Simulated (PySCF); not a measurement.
## C8H6NO2Ru (charge +1): geometry relaxation

The run: geometry relaxation of C8H6NO2Ru, charge +1. Method and program: PBE0-D3(BJ)/def2-SVP geometry optimisation, gas phase (PySCF 2.14.0).

It belongs to a series of runs on one base structure; here: one ligand: CO to NCH.

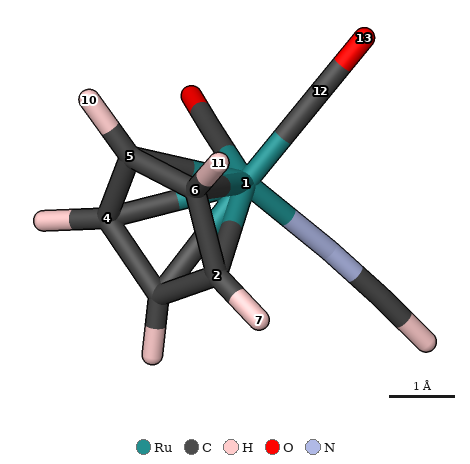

Fig. 1: The structure as given in the input (stick view, seen at a tilt; atoms are numbered from 1 in the order of the input). Sticks mark near contacts.

## Input
```
{"job": {"xc": "PBE0", "basis": "def2-SVP", "d3": "d3bj", "grid": 1, "maxiter": 30, "shake": 0.03, "kind": "geom"}, "charge": 1, "multiplicity": 1}
Ru     0.133160     0.150200    -0.512780
C      0.408420    -1.039340     1.286990
C     -0.982740    -0.533200     1.306050
C     -0.763990     0.886160     1.413210
C      0.504150     1.252330     1.351640
C      1.289060     0.092170     1.357080
H      0.738630    -2.070040     1.411170
H     -1.761610    -1.114860     1.464550
H     -1.705490     1.556740     1.671980
H      0.877940     2.254660     1.647300
H      2.347520     0.022810     1.526850
C      1.608430     0.518540    -1.585030
O      2.459520     0.731600    -2.211290
C     -0.965990     1.489080    -1.508400
O     -1.541520     2.238090    -2.055980
N     -0.532720    -1.224400    -1.603400
C     -0.897490    -2.163400    -2.187090
H     -1.271570    -3.030230    -2.695130
```

The first line tells a small driver script what to run in PySCF; the rest is the geometry in Å.

Launched with:
```bash
OMP_NUM_THREADS=1 python <driver script> task.json out
```

## What the program printed
```
step   0  E = -607.37487453  max force = 0.172324
step   1  E = -607.43188879  max force = 0.026916
step   2  E = -607.43763537  max force = 0.008657
step   3  E = -607.43965907  max force = 0.010724
step   4  E = -607.44000959  max force = 0.005376
step   5  E = -607.44013054  max force = 0.001687
step   6  E = -607.44015092  max force = 0.001593
step   7  E = -607.44016049  max force = 0.000867
step   8  E = -607.44016167  max force = 0.000420
optimisation converged
```

## Trajectory as extended XYZ (Å, eV, eV/Å), 6 of the 9 frames kept, from step=0 to step=8
```
18
Properties=species:S:1:pos:R:3:forces:R:3 step=0 energy=-16527.51217
Ru    0.1332    0.1502   -0.5128   -1.8275   3.3375   1.1065
C     0.4084   -1.0393    1.2870   -0.3819   0.2617   0.5310
C    -0.9827   -0.5332    1.3060    7.1592   3.1888  -0.2529
C    -0.7640    0.8862    1.4132   -8.8612  -0.6501   1.1462
C     0.5041    1.2523    1.3516    4.5231   2.9001   1.1449
C     1.2891    0.0922    1.3571   -0.0407  -2.0794   0.0182
H     0.7386   -2.0700    1.4112   -0.0894  -0.0934  -0.2732
H    -1.7616   -1.1149    1.4646   -4.4348  -2.6100   0.4513
H    -1.7055    1.5567    1.6720    2.1279  -0.9920  -1.0200
H     0.8779    2.2547    1.6473   -0.1631  -0.4603  -0.7396
H     2.3475    0.0228    1.5269    0.6742   0.0519  -0.2701
C     1.6084    0.5185   -1.5850   -6.1776  -1.9234   4.4030
O     2.4595    0.7316   -2.2113    7.1359   1.8545  -5.1172
C    -0.9660    1.4891   -1.5084    3.8177  -4.6853   2.9519
O    -1.5415    2.2381   -2.0560   -3.0800   3.9231  -2.6797
N    -0.5327   -1.2244   -1.6034   -0.6703  -3.3189  -2.0719
C    -0.8975   -2.1634   -2.1871    0.4244   1.6111   0.9370
H    -1.2716   -3.0302   -2.6951   -0.1359  -0.3157  -0.2653
18
Properties=species:S:1:pos:R:3:forces:R:3 step=2 energy=-16529.21998
Ru    0.1031    0.1908   -0.4585   -0.3387   0.4451  -0.1679
C     0.4183   -1.0115    1.3692    0.3907  -0.0965   0.2438
C    -0.9313   -0.5129    1.3825    0.1834  -0.1614   0.4035
C    -0.8507    0.9004    1.4501   -0.2143  -0.2577   0.0630
C     0.5231    1.3022    1.4068    0.0792  -0.3949   0.1583
C     1.3063    0.0948    1.4031   -0.1505  -0.0557   0.2275
H     0.7279   -2.0536    1.4266   -0.0556  -0.0669  -0.1434
H    -1.8271   -1.1415    1.4728    0.1451   0.3152  -0.2275
H    -1.7199    1.5438    1.5481   -0.0594   0.2752  -0.1636
H     0.9071    2.3109    1.5516   -0.0236   0.0511  -0.2255
H     2.3944    0.0307    1.4644   -0.0394   0.0460  -0.1353
C     1.6188    0.5229   -1.5642   -0.0207  -0.1286   0.0232
O     2.5344    0.7419   -2.1992   -0.0319  -0.0019   0.0738
C    -0.9170    1.4359   -1.4537    0.0834   0.0273  -0.1070
O    -1.5377    2.2114   -2.0013   -0.1042   0.1036  -0.0393
N    -0.5597   -1.3115   -1.6325    0.2534  -0.0509   0.1235
C    -0.9346   -2.2029   -2.2520   -0.1336  -0.0658  -0.1069
H    -1.3118   -3.0348   -2.8363    0.0367   0.0168  -0.0002
18
Properties=species:S:1:pos:R:3:forces:R:3 step=3 energy=-16529.27505
Ru    0.0896    0.1963   -0.4399   -0.2372  -0.0827  -0.2031
C     0.4318   -1.0179    1.4053    0.1349  -0.0235   0.0534
C    -0.9155   -0.5157    1.4138   -0.3647  -0.1052   0.1951
C    -0.8636    0.8976    1.4512    0.2133   0.0598   0.0452
C     0.5211    1.2937    1.4061   -0.1144  -0.1200   0.1181
C     1.3082    0.0909    1.4290   -0.0426   0.1308   0.0370
H     0.7325   -2.0649    1.4285   -0.0305  -0.0059  -0.0552
H    -1.8268   -1.1216    1.4546    0.1611   0.1051  -0.0917
H    -1.7247    1.5711    1.4887    0.1066  -0.0657  -0.0337
H     0.9029    2.3107    1.4814   -0.0027   0.0192  -0.0628
H     2.3973    0.0414    1.4486    0.0070   0.0194  -0.0377
C     1.6051    0.5025   -1.5364    0.5515   0.1087  -0.3362
O     2.5369    0.7138   -2.1588   -0.4721  -0.1286   0.3451
C    -0.9194    1.4397   -1.4498   -0.3134   0.4496  -0.2482
O    -1.5495    2.2203   -1.9913    0.3068  -0.3691   0.2269
N    -0.5552   -1.3242   -1.6203    0.1562   0.0971   0.1565
C    -0.9313   -2.2004   -2.2600   -0.0737  -0.0762  -0.1155
H    -1.2957   -3.0164   -2.8730    0.0139  -0.0126   0.0067
18
Properties=species:S:1:pos:R:3:forces:R:3 step=5 energy=-16529.28788
Ru    0.0750    0.1938   -0.4376   -0.0867  -0.0253  -0.0135
C     0.4253   -1.0126    1.4143   -0.0429   0.0006  -0.0085
C    -0.9270   -0.5106    1.4347    0.0638   0.0430  -0.0016
C    -0.8652    0.9021    1.4614    0.0204   0.0595  -0.0075
C     0.5138    1.2972    1.4092   -0.0220   0.0115   0.0205
C     1.3006    0.0990    1.4297    0.0396  -0.0091  -0.0222
H     0.7202   -2.0615    1.4169    0.0060   0.0028   0.0008
H    -1.8369   -1.1072    1.4532   -0.0244  -0.0465  -0.0032
H    -1.7175    1.5828    1.4843    0.0046  -0.0319   0.0140
H     0.8929    2.3172    1.4551    0.0022  -0.0007  -0.0010
H     2.3903    0.0551    1.4257   -0.0027  -0.0067   0.0076
C     1.6055    0.4820   -1.5223   -0.0423  -0.0112   0.0409
O     2.5490    0.6745   -2.1231    0.0419   0.0005  -0.0165
C    -0.9223    1.4454   -1.4569    0.0363  -0.0445   0.0194
O    -1.5364    2.2250   -2.0076   -0.0241   0.0508  -0.0389
N    -0.5487   -1.3330   -1.6121    0.0118  -0.0144   0.0008
C    -0.9152   -2.2064   -2.2637    0.0165   0.0252   0.0035
H    -1.2598   -3.0259   -2.8833    0.0021  -0.0038   0.0054
18
Properties=species:S:1:pos:R:3:forces:R:3 step=6 energy=-16529.28843
Ru    0.0708    0.1934   -0.4380   -0.0640   0.0171   0.0174
C     0.4221   -1.0099    1.4146   -0.0182  -0.0070  -0.0097
C    -0.9292   -0.5074    1.4369    0.0382   0.0318  -0.0103
C    -0.8668    0.9056    1.4628    0.0091   0.0038  -0.0115
C     0.5115    1.2996    1.4093    0.0094   0.0142   0.0003
C     1.2983    0.1012    1.4279    0.0273  -0.0070  -0.0189
H     0.7165   -2.0588    1.4159    0.0057   0.0014   0.0049
H    -1.8380   -1.1062    1.4548   -0.0224  -0.0283   0.0046
H    -1.7192    1.5846    1.4875   -0.0187  -0.0022   0.0111
H     0.8909    2.3197    1.4525    0.0028  -0.0018   0.0019
H     2.3879    0.0562    1.4219   -0.0015  -0.0031   0.0089
C     1.6043    0.4771   -1.5183   -0.0802  -0.0208   0.0592
O     2.5514    0.6648   -2.1142    0.0819   0.0130  -0.0455
C    -0.9221    1.4457   -1.4626    0.0488  -0.0650   0.0296
O    -1.5301    2.2265   -2.0181   -0.0336   0.0584  -0.0414
N    -0.5476   -1.3346   -1.6103    0.0030  -0.0057  -0.0016
C    -0.9092   -2.2090   -2.2630    0.0123   0.0029  -0.0013
H    -1.2480   -3.0315   -2.8819    0.0000  -0.0016   0.0023
18
Properties=species:S:1:pos:R:3:forces:R:3 step=8 energy=-16529.28872
Ru    0.0628    0.1938   -0.4382   -0.0053   0.0216   0.0205
C     0.4168   -1.0043    1.4157    0.0105  -0.0021  -0.0043
C    -0.9336   -0.5015    1.4397   -0.0099  -0.0105  -0.0065
C    -0.8716    0.9118    1.4626   -0.0137  -0.0170  -0.0018
C     0.5066    1.3055    1.4066    0.0158  -0.0014  -0.0145
C     1.2938    0.1066    1.4251   -0.0052   0.0007  -0.0025
H     0.7122   -2.0529    1.4186    0.0001   0.0002   0.0044
H    -1.8412   -1.1043    1.4603    0.0033   0.0117   0.0072
H    -1.7263    1.5882    1.4911   -0.0010   0.0053  -0.0001
H     0.8869    2.3253    1.4460    0.0002   0.0000   0.0035
H     2.3833    0.0603    1.4188    0.0010   0.0030   0.0032
C     1.6019    0.4699   -1.5106   -0.0030  -0.0042   0.0018
O     2.5561    0.6510   -2.0986    0.0049   0.0030  -0.0031
C    -0.9209    1.4440   -1.4744   -0.0018   0.0059  -0.0059
O    -1.5175    2.2272   -2.0401    0.0046  -0.0064   0.0029
N    -0.5461   -1.3394   -1.6070   -0.0056  -0.0021  -0.0056
C    -0.8960   -2.2180   -2.2603    0.0063  -0.0089   0.0017
H    -1.2235   -3.0463   -2.8776   -0.0011   0.0012  -0.0009
```

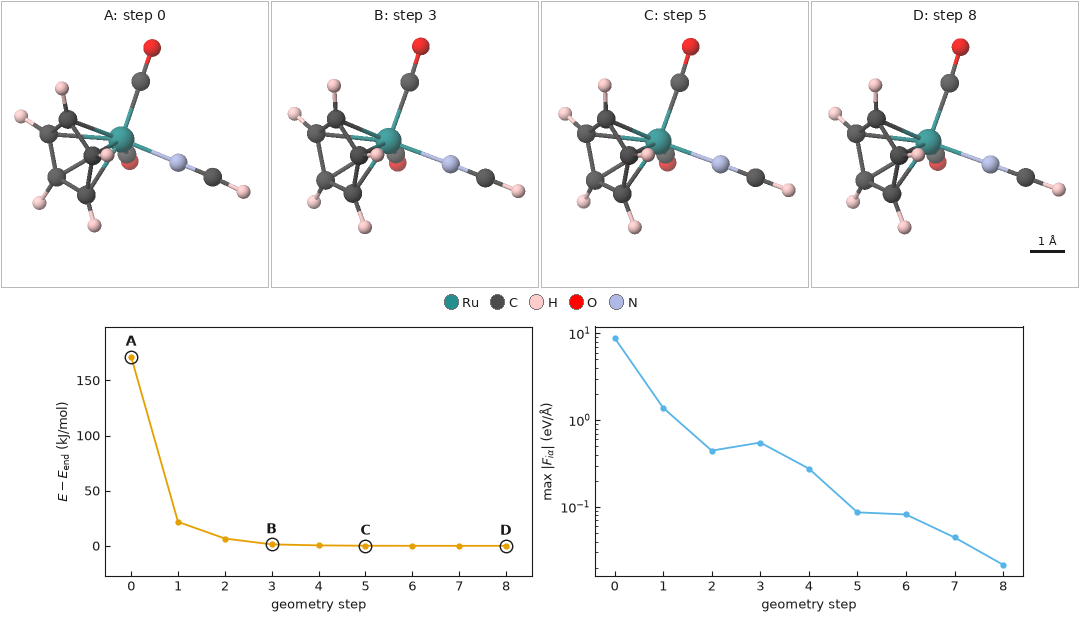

Fig. 2: Frames of the relaxation (ball-and-stick view, seen at a tilt) above the curves, on which the letters mark them (steps are counted from 0).

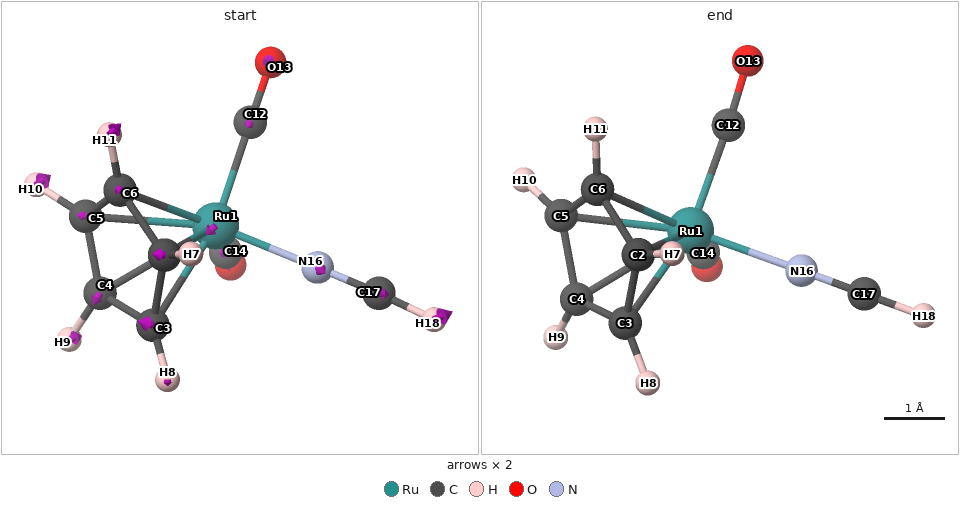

Fig. 3: Before (left) and after (right) the relaxation, at one scale (ball-and-stick view, seen at a tilt). The pink arrows give the displacements, magnified 2 times. The atom that moves furthest after the best rigid fit is H18 (0.20 Å). Largest moves by element: H 0.20 Å, C 0.16 Å, Ru 0.12 Å, O 0.11 Å, N 0.10 Å. Distances before and after: Ru1–N16 1.877 → 2.022 Å, C4–C5 1.321 → 1.434 Å, C3–H8 0.985 → 1.090 Å, Ru1–C14 1.998 → 1.898 Å. Among the angles that change: Ru1–C5–H10 137.4° → 125.0°, Ru1–C3–H8 134.8° → 124.0°, Ru1–C4–H9 133.6° → 123.3°. After 8 geometry steps the energy has fallen by 171.4 kJ/mol. Largest force component: 8.9 eV/Å at the start, 0.022 eV/Å at the end. (Atoms are counted from 1 in the order of the input.)

## Key numbers

```csv
quantity,value
outcome,converged
total energy,−607.440162 hartree
point group,Cs
hardware,"1 CPU thread, shared host"
wall time,5.3 min
peak memory,1.1 GiB
```

The run takes a singlet; with an open-shell metal another spin state may lie lower.

Hardware used: one thread of Arm Neoverse V2. The machine was shared with other jobs.
